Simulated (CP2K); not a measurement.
**AlBH6 (H2Al(BH4)) at MNDO**

What is the energy difference between two shapes of AlBH6 (H2Al(BH4)) at MNDO? 

Program for the calculation: CP2K 2026.2.

**1. Starting point**

AlBH6 has 8 atoms, charge 0, and is taken as a singlet. The shape comes from GFN2-xTB, which is rough for such elements, and wasn't checked as a minimum.

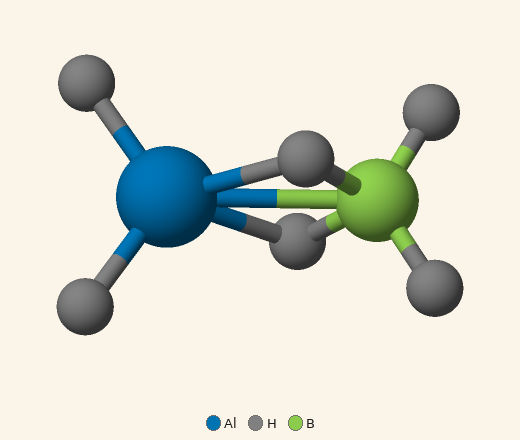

The structure, seen from a chosen angle (aluminium blue, hydrogen grey, boron green).

**2. A single-point energy at MNDO**

Input file molecule.inp:

```
&GLOBAL
 PROJECT molecule
 RUN_TYPE ENERGY
 PRINT_LEVEL MEDIUM
&END GLOBAL
&FORCE_EVAL
 METHOD QUICKSTEP
 &DFT
  CHARGE 0
  MULTIPLICITY 1
  ! Quickstep
  &QS
   METHOD MNDO
   EPS_DEFAULT 1.0E-10
   &SE
    &COULOMB
     CUTOFF [angstrom] 50
     RC_RANGE [angstrom] 0
    &END COULOMB
    &EXCHANGE
     CUTOFF [angstrom] 50
     RC_RANGE [angstrom] 0
    &END EXCHANGE
   &END SE
  &END QS
  &POISSON
   PERIODIC NONE
   POISSON_SOLVER ANALYTIC
  &END POISSON
  &SCF
   SCF_GUESS ATOMIC
   EPS_SCF 1.0E-07
   MAX_SCF 150
   ADDED_MOS 4
   &DIAGONALIZATION
    ALGORITHM STANDARD
   &END DIAGONALIZATION
   &MIXING
    METHOD DIRECT_P_MIXING
    ALPHA 0.4
   &END MIXING
  &END SCF
  &PRINT
   &MOMENTS
    PERIODIC F
    REFERENCE COM
    MAX_MOMENT 1
   &END MOMENTS
   &MO ON
    ENERGIES T
    OCCUPATION_NUMBERS T
    NDIGITS 6
    &EACH
     QS_SCF 0
    &END EACH
    ADD_LAST NUMERIC
   &END MO
   &HIRSHFELD OFF
   &END HIRSHFELD
  &END PRINT
 &END DFT
 ! atoms, cell and kinds
 &SUBSYS
  &CELL
   ABC [angstrom] 12.3 10.6 11.1
   PERIODIC NONE
  &END CELL
  &COORD
   UNIT bohr
   Al    -1.6484648    -0.9716027    -0.9046497
   H      0.1829822     1.7866416    -0.9346396
   B      1.6146009     0.9489071     0.8822564
   H      0.7320799    -1.2877728     1.3854338
   H     -1.4253070    -2.7063902    -3.2594185
   H     -4.3939723    -0.7114630     0.0939761
   H      1.2660409     2.2345445     2.6663091
   H      3.6720213     0.7071355     0.0707136
  &END COORD
  &TOPOLOGY
   &CENTER_COORDINATES
   &END CENTER_COORDINATES
  &END TOPOLOGY
 &END SUBSYS
&END FORCE_EVAL
```

The run is started by

```bash
$ OMP_NUM_THREADS=1 cp2k.psmp -i molecule.inp > molecule.out 2>&1
```

Log:

```text
CP2K| version string:                                       CP2K version 2026.2
[...]
 GLOBAL| Method name                                                        CP2K
[...]
 GLOBAL| Run type                                                         ENERGY
[...]
                             - Atoms:                                          8
[...]
                             - Spherical basis functions:                     14
[...]
 Number of electrons:                                                         12
[...]
     1 P_Mix/Diag. 0.40E+00    0.0     0.69467155        -4.1769504920 -4.18E+00
[...]
    15 DIIS/Diag.  0.55E-07    0.0     0.00000009        -7.4346729293 -4.07E-13
  *** SCF run converged in    15 steps ***
  Core-core repulsion energy [eV]:                            368.82589154458992
  Core Hamiltonian energy [eV]:                              -261.21507694967153
  Two-electron integral energy [eV]:                         -619.83710704445946
  Electronic energy [eV]:                                    -571.13363047190114
  Total energy [eV]:                                         -202.30773892731133
  Atomic reference energy [eV]:                               203.12533713237553
  Heat of formation [kcal/mol]:                                18.85426400897753
[...]
 SE_DIPOLE| Moment [Debye]          1.26204688       0.76205855       0.72110622
 SE_DIPOLE| Derivative [a.u.]       0.00000000       0.00000000       0.00000000
 ENERGY| Total FORCE_EVAL ( QS ) energy [hartree]             -7.434672929306659
[...]
```

Run time: 1.5 s. Hardware: 1 thread of Intel Xeon Platinum 8259CL at 2.50GHz (Skylake/Cascade Lake), shared host; peak memory 0.19 GiB.

**3. The distorted shape, same level**

Input file run.inp:

```
&GLOBAL
  PROJECT_NAME run
  RUN_TYPE ENERGY
  PRINT_LEVEL MEDIUM
&END GLOBAL

&FORCE_EVAL
  METHOD QS
  &DFT
    ! Quickstep
    &QS
      METHOD MNDO
      EPS_DEFAULT 1.0E-10
      &SE
        &COULOMB
          CUTOFF [angstrom] 50
          RC_RANGE [angstrom] 0
        &END COULOMB
        &EXCHANGE
          CUTOFF [angstrom] 50
          RC_RANGE [angstrom] 0
        &END EXCHANGE
      &END SE
    &END QS
    &POISSON
      PERIODIC NONE
      POISSON_SOLVER ANALYTIC
    &END POISSON
    ! self-consistent field
    &SCF
      SCF_GUESS ATOMIC
      EPS_SCF 1.0E-07
      MAX_SCF 150
      ADDED_MOS 4
      &DIAGONALIZATION
        ALGORITHM STANDARD
      &END DIAGONALIZATION
      &MIXING
        METHOD DIRECT_P_MIXING
        ALPHA 0.4
      &END MIXING
    &END SCF
    &PRINT
      &MOMENTS
        PERIODIC F
        REFERENCE COM
        MAX_MOMENT 1
      &END MOMENTS
      &MO ON
        ENERGIES T
        OCCUPATION_NUMBERS T
        NDIGITS 6
        &EACH
          QS_SCF 0
        &END EACH
        ADD_LAST NUMERIC
      &END MO
      &HIRSHFELD OFF
      &END HIRSHFELD
    &END PRINT
  &END DFT
  &SUBSYS
    &CELL
      ABC 12.3 10.6 11.1
      PERIODIC NONE
    &END CELL
    &COORD
      UNIT bohr
      Al    -1.6099484    -0.9362365    -0.9294127
      H      0.2314726     1.8219643    -0.9885176
      B      1.5784618     0.9827993     0.8985856
      H      0.7907994    -1.3118932     1.3364030
      H     -1.4475604    -2.6347355    -3.2389736
      H     -4.3813678    -0.6418266     0.0606243
      H      1.2444281     2.2584495     2.6379613
      H      3.7158365     0.6894515    -0.0087173
    &END COORD
    &TOPOLOGY
      &CENTER_COORDINATES
      &END CENTER_COORDINATES
    &END TOPOLOGY
  &END SUBSYS
&END FORCE_EVAL
```

The run is started by

```bash
$ OMP_NUM_THREADS=1 cp2k.psmp run.inp > run.out
```

Log:

```text
CP2K| version string:                                       CP2K version 2026.2
[...]
 GLOBAL| Method name                                                        CP2K
[...]
 GLOBAL| Run type                                                         ENERGY
[...]
                             - Atoms:                                          8
[...]
                             - Spherical basis functions:                     14
[...]
 Number of electrons:                                                         12
[...]
     1 P_Mix/Diag. 0.40E+00    0.0     0.69904216        -4.1854847932 -4.19E+00
[...]
    19 DIIS/Diag.  0.30E-07    0.0     0.00000005        -7.4326125288  8.88E-15
  *** SCF run converged in    19 steps ***
  Core-core repulsion energy [eV]:                            368.70514122238978
  Core Hamiltonian energy [eV]:                              -261.19719417020775
  Two-electron integral energy [eV]:                         -619.51923926170264
  Electronic energy [eV]:                                    -570.95681380105907
  Total energy [eV]:                                         -202.25167257866926
  Atomic reference energy [eV]:                               203.12533713237553
  Heat of formation [kcal/mol]:                                20.14718482603601
[...]
 SE_DIPOLE| Moment [Debye]          1.18412418       0.74325600       0.65233360
 SE_DIPOLE| Derivative [a.u.]       0.00000000       0.00000000       0.00000000
 ENERGY| Total FORCE_EVAL ( QS ) energy [hartree]             -7.432612528816275
[...]
```

It took 1.4 s on 1 thread of Intel Xeon Platinum 8259CL at 2.50GHz (Skylake/Cascade Lake), shared host; peak memory 0.19 GiB.

**4. Summary of results**

At MNDO:

| quantity | value |
| --- | --- |
| first shape: total energy | -7.43467 Eh |
| first shape: dipole moment | 1.64 D |
| first shape: HOMO energy | -11.43 eV |
| first shape: LUMO energy | -0.46 eV |
| first shape: HOMO–LUMO gap | 10.97 eV |
| first shape: heat of formation | 18.9 kcal/mol |
| distorted shape: total energy | -7.43261 Eh |
| distorted shape: dipole moment | 1.54 D |
| distorted shape: HOMO energy | -11.41 eV |
| distorted shape: LUMO energy | -0.44 eV |
| distorted shape: HOMO–LUMO gap | 10.97 eV |
| distorted shape: heat of formation | 20.1 kcal/mol |
| energy change with the atoms displaced | 0.056 eV |

With the atoms displaced the energy rises by 0.06 eV (1.3 kcal/mol). The first shape isn't relaxed at this level, so the change isn't measured from a minimum.
